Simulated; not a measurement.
# HfHg: from a guess to a relaxed structure, part 2 of 2

The task: take a trial cell of HfHg to zero force and stress.

DFT PBE, scalar-relativistic, plane waves, PAW. The steps go on from the part before.

### 4 Relaxation on the finer mesh

The end of the coarse run is made exact in the group found at a tolerance of 0.06 Å and reduced to its primitive cell.

input.yaml reads:

```yaml
crystal:
  lattice:
    - [0.0, 3.170031879, 3.170031879]
    - [3.170031879, 0.0, 3.170031879]
    - [3.170031879, 3.170031879, 0.0]
  atoms:
    - { symbol: Hf, position: [0.0, 0.0, 0.0] }
    - { symbol: Hg, position: [0.25, 0.25, 0.25] }
basis:
  ecutwfc: 420
kpoints:
  mp_grid: { grid: [16, 16, 16] }
hamiltonian:
  xc: pbe
scf:
  occupations: { method: gaussian, width: 0.1 }
output:
  forces: true
  stress: true
  eigenvalues: true
  write_density: true
  write_potential: true
  elf: true
  volumetric_format: npy
relax:
  adjacent_minimum: "off"
  f_tol: 0.01
  max_steps: 80
  cell: { stress_tol: 0.05 }
```

The run is started by

```bash
dft run input.yaml --threads 1 --pin off --max-ram 2048MiB --backend cpu --events-out ev --progress --plain --runs-dir out
```

Standard output:

```text
Warning: RAYON_NUM_THREADS=1 ignored (pool sized by the plan → 1); use --threads N
Engine: dft, aarch64-unknown-linux-gnu
Pseudopotentials: kind: paw
Pseudopotential: Hf, paw, valence charge 26, recommended cutoff 420 eV (normal), Hf.paw
Pseudopotential: Hg, paw, valence charge 20, recommended cutoff 420 eV (normal), Hg.paw
Functional definition: PBE
  parameter kappa = 0.804
  parameter beta = 0.06672455060314922
  exchange = pbe_x(kappa = kappa, mu = beta*pi^2/3)
  correlation = pbe_c(beta = beta)
Crystal: 2 atoms, lattice volume = 63.712 Å³
Basis set: ecut = 420 eV, 1243 PW (Γ), exchange–correlation on 60×60×60 points (8 copies of the dense FFT grid, shifted against one another)
Bands: 28, of which v1, the nominal top of the filled ones, is band 23 counted from 1 (22 counted from 0)
Symmetry: 24 space group operations
Space group: F-43m (ITA 216), of the structure as read, at distance tolerance 4.0e-5 Å
k-points: 145 of 4096 (time reversal used)
Non-local potential: Hf, projectors of the file, l = 0: 3, l = 1: 2, l = 2: 2, l = 3: 3
Non-local potential: Hg, projectors of the file, l = 0: 3, l = 1: 2, l = 2: 2, l = 3: 1
PAW form: soft (Blöchl's): semilocal exchange-correlation on the pseudo side does not see the compensation charge
PAW one-centre angular grid: Hf, 590 points (default); XC on 64 Gauss nodes
PAW one-centre angular grid: Hg, 590 points (default); XC on 64 Gauss nodes
Initial density: superposition of atomic densities (neutral atoms: chi_scale 0, normalization atom), corrected by the library's trained network
Initial wavefunctions: pseudopotential atomic-orbital guess
Functional: x = pbe(κ = 0.804, μ = 0.2195149727645171), c = pbe(β = 0.06672455060314922)
SCF iter   1: F=—  HF=-29532.553379 eV  |F-HF|=—  |Δ(HF+E_count)|=         —  Δρ=2.71e-3  dr2=6.41e-3  ethr=1.77e-3  ⟨swp⟩=5.6  Hψ=14887  notcnv=0
preconditioner: auto → LDOS  [metal: Δε(μ)=0.003 eV  Ē_g=11.416 eV  σ=0.100 eV  W_gap=0.02  n_scr=14 (ndim 8)  ℏωp=25.5 eV  f_vac=0.078  D(μ)=3.91/eV (n_scr^D=50)  β→1.0]
SCF iter   2: F=—  HF=-29532.553443 eV  |F-HF|=—  |Δ(HF+E_count)|=   6.44e-5  Δρ=1.39e-3  dr2=1.86e-3  ethr=1.39e-5  ⟨swp⟩=2.0  Hψ=6382  notcnv=0
SCF iter   3: F=—  HF=-29532.553501 eV  |F-HF|=—  |Δ(HF+E_count)|=   5.75e-5  Δρ=1.34e-3  dr2=1.21e-3  ethr=4.04e-6  ⟨swp⟩=2.0  Hψ=7238  notcnv=0
SCF iter   4: F=—  HF=-29532.553118 eV  |F-HF|=—  |Δ(HF+E_count)|=   3.82e-4  Δρ=3.01e-4  dr2=9.59e-5  ethr=2.63e-6  ⟨swp⟩=2.0  Hψ=7237  notcnv=0
SCF iter   5: F=—  HF=-29532.553113 eV  |F-HF|=—  |Δ(HF+E_count)|=   4.94e-6  Δρ=1.63e-4  dr2=3.37e-5  ethr=2.08e-7  ⟨swp⟩=2.7  Hψ=7228  notcnv=0
SCF iter   6: F=—  HF=-29532.553103 eV  |F-HF|=—  |Δ(HF+E_count)|=   1.01e-5  Δρ=8.34e-5  dr2=5.80e-6  ethr=7.33e-8  ⟨swp⟩=2.0  Hψ=6657  notcnv=0
SCF iter   7: F=—  HF=-29532.553103 eV  |F-HF|=—  |Δ(HF+E_count)|=   2.77e-7  Δρ=2.26e-5  dr2=3.58e-7  ethr=1.26e-8  ⟨swp⟩=2.0  Hψ=6230  notcnv=0
SCF iter   8: F=-29532.553103 eV  HF=-29532.553103 eV  |F-HF|=1.66e-9  |Δ(HF+E_count)|=   1.35e-7  Δρ=2.90e-6  dr2=6.02e-9  ethr=2.17e-10  ⟨swp⟩=10.3  Hψ=27513  notcnv=0
SCF 1 converged in 8 iterations: F = -29532.553103 eV  dr2 = 6.02e-9
relax step   1: F+E_penalty+E_count = -29532.55310320 eV  Δ(F+E_penalty+E_count) = +0.000e0 eV  max|allowed force component| = 2.683e-16 eV/Å  Δτ_max = 0.0000 Å  P = +0.107 GPa  Ω = 63.712 Å³  (8 SCF iters, dr2 threshold 1.00e-7 eV, accepted)
Crystal: 2 atoms, lattice volume = 63.948 Å³
Initial density: handed on by an earlier stage of this run
Initial wavefunctions: those handed on with the density
iter 1 solved again at ethr=4.45e-7 eV; its pass at ethr=3.10e-3 eV (dr2=2.05e-4 eV) is discarded
SCF iter   1: F=—  HF=-29532.553118 eV  |F-HF|=—  |Δ(HF+E_count)|=         —  Δρ=4.16e-4  dr2=2.27e-4  ethr=4.45e-7  ⟨swp⟩=2.1  Hψ=17280  notcnv=0
preconditioner: auto → LDOS  [metal: Δε(μ)=0.004 eV  Ē_g=11.387 eV  σ=0.100 eV  W_gap=0.02  n_scr=14 (ndim 8)  ℏωp=25.4 eV  f_vac=0.092  D(μ)=3.88/eV (n_scr^D=50)  β→1.0]
SCF iter   2: F=—  HF=-29532.553087 eV  |F-HF|=—  |Δ(HF+E_count)|=   3.15e-5  Δρ=4.56e-4  dr2=1.18e-4  ethr=4.45e-7  ⟨swp⟩=2.0  Hψ=7280  notcnv=0
SCF iter   3: F=—  HF=-29532.553060 eV  |F-HF|=—  |Δ(HF+E_count)|=   2.63e-5  Δρ=1.20e-4  dr2=1.80e-5  ethr=2.57e-7  ⟨swp⟩=2.0  Hψ=6982  notcnv=0
SCF iter   4: F=—  HF=-29532.553055 eV  |F-HF|=—  |Δ(HF+E_count)|=   5.15e-6  Δρ=5.11e-5  dr2=3.36e-6  ethr=3.90e-8  ⟨swp⟩=2.0  Hψ=4400  notcnv=0
SCF iter   5: F=—  HF=-29532.553055 eV  |F-HF|=—  |Δ(HF+E_count)|=   3.92e-7  Δρ=2.33e-5  dr2=1.95e-7  ethr=7.31e-9  ⟨swp⟩=2.0  Hψ=6879  notcnv=0
SCF iter   6: F=-29532.553054 eV  HF=-29532.553054 eV  |F-HF|=1.18e-8  |Δ(HF+E_count)|=   4.32e-7  Δρ=4.57e-6  dr2=7.97e-9  ethr=6.18e-11  ⟨swp⟩=6.1  Hψ=27808  notcnv=0
SCF 2 converged in 6 iterations: F = -29532.553054 eV  dr2 = 7.97e-9
relax step   2: F+E_penalty+E_count = -29532.55305428 eV  Δ(F+E_penalty+E_count) = +4.891e-5 eV  max|allowed force component| = 1.665e-16 eV/Å  Δτ_max = 0.0000 Å  P = -0.099 GPa  Ω = 63.948 Å³  energy of the carried Pulay correction = -5.407e-5 eV  (6 SCF iters, dr2 threshold 2.84e-8 eV, accepted)
Crystal: 2 atoms, lattice volume = 63.834 Å³
iter 1 solved again at ethr=1.03e-7 eV; its pass at ethr=3.10e-3 eV (dr2=4.73e-5 eV) is discarded
SCF iter   1: F=—  HF=-29532.553132 eV  |F-HF|=—  |Δ(HF+E_count)|=         —  Δρ=2.00e-4  dr2=5.23e-5  ethr=1.03e-7  ⟨swp⟩=2.1  Hψ=17279  notcnv=0
preconditioner: auto → LDOS  [metal: Δε(μ)=0.003 eV  Ē_g=11.387 eV  σ=0.100 eV  W_gap=0.02  n_scr=14 (ndim 8)  ℏωp=25.5 eV  f_vac=0.092  D(μ)=3.88/eV (n_scr^D=50)  β→1.0]
SCF iter   2: F=—  HF=-29532.553130 eV  |F-HF|=—  |Δ(HF+E_count)|=   2.18e-6  Δρ=2.19e-4  dr2=2.71e-5  ethr=1.03e-7  ⟨swp⟩=2.0  Hψ=7280  notcnv=0
SCF iter   3: F=—  HF=-29532.553123 eV  |F-HF|=—  |Δ(HF+E_count)|=   6.99e-6  Δρ=5.70e-5  dr2=4.04e-6  ethr=5.88e-8  ⟨swp⟩=2.1  Hψ=6994  notcnv=0
SCF iter   4: F=—  HF=-29532.553116 eV  |F-HF|=—  |Δ(HF+E_count)|=   7.38e-6  Δρ=2.42e-5  dr2=7.54e-7  ethr=8.78e-9  ⟨swp⟩=2.0  Hψ=4409  notcnv=0
SCF iter   5: F=—  HF=-29532.553116 eV  |F-HF|=—  |Δ(HF+E_count)|=   8.28e-8  Δρ=1.10e-5  dr2=4.36e-8  ethr=1.64e-9  ⟨swp⟩=2.0  Hψ=6878  notcnv=0
SCF iter   6: F=-29532.553116 eV  HF=-29532.553116 eV  |F-HF|=2.99e-9  |Δ(HF+E_count)|=   9.61e-8  Δρ=2.30e-6  dr2=2.19e-9  ethr=5.31e-11  ⟨swp⟩=7.5  Hψ=24881  notcnv=0
SCF 3 converged in 6 iterations: F = -29532.553116 eV  dr2 = 2.19e-9
  Residual-converged pass: ⟨swp⟩=1.0  Hψ=4641  notcnv=0  max |occ|·‖R‖ = 7.0e-9 eV (tolerance 1.0e-8 eV)  dr2=2.19e-9  dr2_onsite=3.59e-10  max |Δocc| = 1.3e-10
relax step   3: F+E_penalty+E_count = -29532.55311569 eV  Δ(F+E_penalty+E_count) = -6.141e-5 eV  max|allowed force component| = 1.527e-16 eV/Å  Δτ_max = 0.0000 Å  P = -0.000 GPa  Ω = 63.834 Å³  energy of the carried Pulay correction = -2.803e-5 eV  (6 SCF iters, dr2 threshold 2.44e-8 eV, accepted)
Initial wavefunctions: pseudopotential atomic-orbital guess (no wavefunctions were taken with the density)
iter 1 solved again at ethr=6.00e-8 eV; its pass at ethr=3.10e-3 eV (dr2=2.76e-5 eV) is discarded
SCF iter   1: F=—  HF=-29532.553141 eV  |F-HF|=—  |Δ(HF+E_count)|=         —  Δρ=3.80e-6  dr2=3.04e-9  ethr=6.00e-8  ⟨swp⟩=3.1  Hψ=25260  notcnv=0
eigensolver tolerance schedule: the retry pair's looser diagonalisation over-reported the residual by 9092.22 of it (diagonalisation noise at 0.21 of the residual, at the tolerance the schedule requests for it); recorded, not acted on — ethr = c·dr2/N_el stays at c = 1.0e-1
preconditioner: auto → LDOS  [metal: Δε(μ)=0.003 eV  Ē_g=11.389 eV  σ=0.100 eV  W_gap=0.02  n_scr=14 (ndim 8)  ℏωp=25.5 eV  f_vac=0.092  D(μ)=3.88/eV (n_scr^D=50)  β→1.0]
SCF iter   2: F=—  HF=-29532.553143 eV  |F-HF|=—  |Δ(HF+E_count)|=   2.02e-6  Δρ=2.18e-6  dr2=3.36e-9  ethr=6.60e-12  ⟨swp⟩=3.0  Hψ=10132  notcnv=0
SCF iter   3: F=—  HF=-29532.553143 eV  |F-HF|=—  |Δ(HF+E_count)|=   3.25e-9  Δρ=8.16e-7  dr2=4.92e-10  ethr=6.60e-12  ⟨swp⟩=2.0  Hψ=6864  notcnv=0
SCF iter   4: F=—  HF=-29532.553143 eV  |F-HF|=—  |Δ(HF+E_count)|=  1.89e-10  Δρ=4.23e-7  dr2=2.31e-10  ethr=1.07e-12  ⟨swp⟩=2.0  Hψ=6827  notcnv=0
SCF iter   5: F=—  HF=-29532.553143 eV  |F-HF|=—  |Δ(HF+E_count)|=  2.18e-11  Δρ=3.18e-7  dr2=6.06e-11  ethr=1.00e-12  ⟨swp⟩=2.0  Hψ=4947  notcnv=0
SCF iter   6: F=-29532.553143 eV  HF=-29532.553143 eV  |F-HF|=0.00e0  |Δ(HF+E_count)|=  2.18e-11  Δρ=8.48e-8  dr2=7.93e-12  ethr=1.00e-12  ⟨swp⟩=5.0  Hψ=19778  notcnv=0
SCF 4 converged in 6 iterations: F = -29532.553143 eV  dr2 = 7.93e-12
relax step   4: F+E_penalty+E_count = -29532.55314332 eV  Δ(F+E_penalty+E_count) = -2.763e-5 eV  max|allowed force component| = 1.804e-16 eV/Å  Δτ_max = 0.0000 Å  P = -0.001 GPa  Ω = 63.834 Å³  stress off target by 6.06e-4 GPa  SCF on the basis re-selected at this cell (its energy is not comparable with the rows above)  (6 SCF iters)
basis re-selected at this cell: Δ(F+E_penalty+E_count) = -2.763e-5 eV, ΔP = -0.000 GPa vs the last step (what re-selecting the basis moved, of the pressure what is left beyond the Pulay correction that the steps carried, after the strain that the cell walked since its last selection, with what the two solves' SCF thresholds leave and, on support functions, any second-order correction that the steps lacked; it is no measure of the basis error at this ecutwfc). This SCF's stress stands 6.06e-4 GPa from its target on what of the cell is left free (relax.cell.stress_tol is 5.00e-2 GPa) and its largest allowed force component is 1.80e-16 eV/Å (relax.f_tol is 1.00e-2 eV/Å): within both
SCF converged after 6 iterations
Free energy (F): -29532.553143 eV
Harris-Foulkes:  -29532.553143 eV  (|F-HF|=0.00e0)
Internal energy: -29532.533761 eV  (E = F + TS)
E sigma→0 (E₀):  -29532.543452 eV
Entropy (-TS):   -0.019382 eV (-9.691 meV/atom)
Fermi energy:    11.694346 eV
--- Per-component energies (eV) ---
  E_band       = -674.313280
  E_kinetic    = 1024.664299
  E_local      = -9912.373506  (includes V_loc(G=0)·N_el)
  E_nonlocal   = -1177.180960
  E_hartree    = 4465.704983
  E_xc         = -519.469206
  E_vxc        = -527.100141  (∫ρ·V_xc dr)
  E_paw        = -16868.652183  (= ΣΔE_a)
  E_vpaw       = 986.266147  (= ΣTr[D̂ρ^β])
  E_aug_tail   = 0.000918  (compensation charges beyond the density's cutoff)
  E_ewald      = -6545.228107
  E_smearing   = -0.019382  (= −TS)
  E_closure    = 0.000000  (closes the sum)
  Σ components = -29532.553143   (vs F -29532.553143, Δ=0.00e0)
--- Forces (eV/Å), atoms counted from 1 ---
  atom   1  Hf     0.00000000    -0.00000000    -0.00000000
  atom   2  Hg     0.00000000     0.00000000     0.00000000
  max |Σ_I F_I| component: 1.39e-16 eV/Å
--- Stress (GPa, compression-positive) ---
       -0.000606      -0.000000      -0.000000
       -0.000000      -0.000606      -0.000000
       -0.000000      -0.000000      -0.000606
  P = ⅓ Tr σ = -0.0006 GPa (-0.006 kbar)
--- Band table (eV; the first three rows and the last of 145) ---
  k-point 0: bands = ["-104.2405", "-52.6327", "-52.6327", "-52.6327", "-51.4727", "-20.0900", "-20.0900", "-20.0900", "-1.4388", "-1.4388", "-1.4388", "-1.4343", "-1.4293", "-1.4293", "-1.4293", "3.8806", "3.8806", "3.8806", "3.9300", "3.9300", "4.2847", "11.3743", "11.3743", "11.3743", "13.5391", "13.5391", "16.8672", "20.1941"]
  k-point 1: bands = ["-104.2405", "-52.6328", "-52.6327", "-52.6327", "-51.4725", "-20.0905", "-20.0900", "-20.0900", "-1.4390", "-1.4388", "-1.4388", "-1.4343", "-1.4295", "-1.4295", "-1.4293", "3.8711", "3.8720", "3.8720", "3.9405", "3.9405", "4.3372", "11.2900", "11.3936", "11.3936", "13.5218", "13.5218", "16.9800", "19.4185"]
  k-point 2: bands = ["-104.2405", "-52.6332", "-52.6327", "-52.6327", "-51.4721", "-20.0920", "-20.0901", "-20.0901", "-1.4395", "-1.4388", "-1.4388", "-1.4342", "-1.4301", "-1.4301", "-1.4292", "3.8478", "3.8582", "3.8582", "3.9597", "3.9597", "4.4877", "11.0647", "11.4473", "11.4473", "13.4791", "13.4791", "17.2197", "18.3471"]
  k-point 144: bands = ["-104.2405", "-52.6370", "-52.6329", "-52.6328", "-51.4676", "-20.1016", "-20.0963", "-20.0920", "-1.4414", "-1.4411", "-1.4393", "-1.4358", "-1.4356", "-1.4340", "-1.4306", "3.7432", "3.7768", "3.7997", "4.0277", "4.0621", "6.7723", "10.3743", "10.4877", "12.1305", "13.1642", "13.4929", "13.8706", "14.4049"]
--- Relaxed structure (3 steps of the walk, 3 accepted, 1 SCFs on fresh bases) ---
  F+E_penalty+E_count = -29532.55314332 eV   max|allowed force component| = 1.804e-16 eV/Å   (the final SCF, on the basis selected at the relaxed cell)
  cell:  # Å, volume = 63.8343 Å³
    - [1.0700281269080741e-33, 3.172060393296461, 3.172060393296461]
    - [3.172060393296461, 1.9362413725003245e-33, 3.172060393296461]
    - [3.172060393296461, 3.172060393296461, 3.4648529823690016e-33]
  atoms:
    - { symbol: Hf, position: [-1.8378168750811444e-33, 1.5542969163909405e-33, 1.7669368854085932e-33] }
    - { symbol: Hg, position: [0.25, 0.25, 0.25] }
```

Run time: 98 s. Hardware: 1 thread of Arm Neoverse V2, shared host; peak memory 0.54 GiB.

The steps of the relaxation:

| step | energy from step 1 (eV/cell) | largest force component (eV/Å) | pressure (GPa) | volume (Å³) |
| --- | --- | --- | --- | --- |
| 1 | 0.0000 | 0.0000 | 0.11 | 63.71 |
| 2 | 0.0000 | 0.0000 | -0.10 | 63.95 |
| 3 | 0.0000 | 0.0000 | 0.00 | 63.83 |
| 4 | 0.0000 | 0.0000 | 0.00 | 63.83 |

Step 1 is the start. Step 4 repeats the geometry before it on a plane-wave basis chosen anew for that cell, so its energy need not be comparable with the rows above.

Lengths and angles in the start's conventional setting:

|  | before | after | change |
| --- | --- | --- | --- |
| a (Å) | 6.340 | 6.344 | +0.1 % |
| b (Å) | 6.340 | 6.344 | +0.1 % |
| c (Å) | 6.340 | 6.344 | +0.1 % |
| volume (Å³/atom) | 31.86 | 31.92 | +0.2 % |
| shortest distance (Å) | 2.745 | 2.747 | +0.1 % |
| space group (0.01 Å) | F-43m | F-43m | same |

Forces and stress were held to the start's 24 operations: a distortion of lower symmetry was not tested.

The maps below are laid out on this run's own conventional cell (a, b, c = 6.344, 6.344, 6.344 Å).

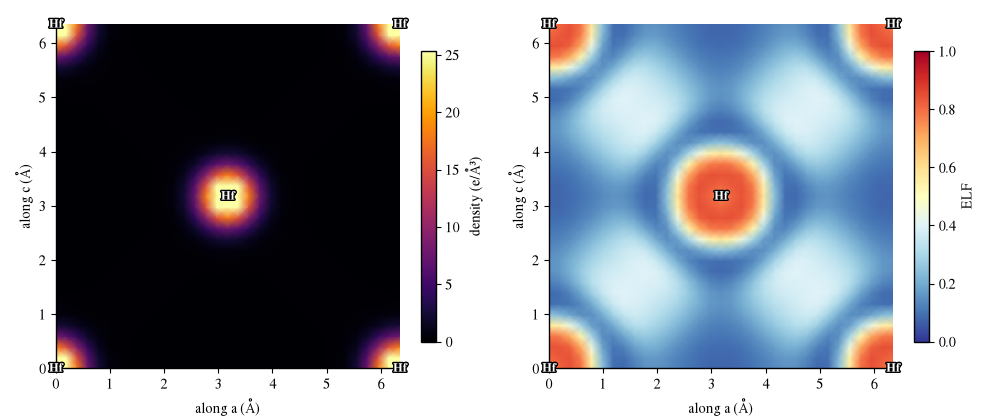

Density (left) and ELF (right) in a lattice plane of the grid's cell (edges 6.34 and 6.34 Å, at 0.000 of the third edge), which holds Hf. Only atoms in the plane are labelled; the density scale stops at 25.31 e/Å³. Both are smooth fields of the valence electrons: close to the nuclei they are not physical.

### 5 Summary of results

What follows sums up all 2 parts. Changes of volume or cell count from the first structure of part 1.

| quantity | value |
| --- | --- |
| symmetry at the end (tolerance 0.05 Å) | space group F-43m (No. 216) |
| conventional cell | a = 6.344 Å, b = 6.344 Å, c = 6.344 Å, α = 90.00°, β = 90.00°, γ = 90.00° |
| volume | 31.92 Å³/atom |
| energy over the elements | +1.13 eV/atom |
| gap on the mesh | none (metal) |

The space group F-43m (No. 216) is kept, and the volume per atom grows by 16.2 % from the first guess. With a positive formation energy it can't be a ground state. No finished test with a distortion of lower symmetry is shown, so the end may be a saddle point. Spin-orbit coupling is left out for Hf, Hg.
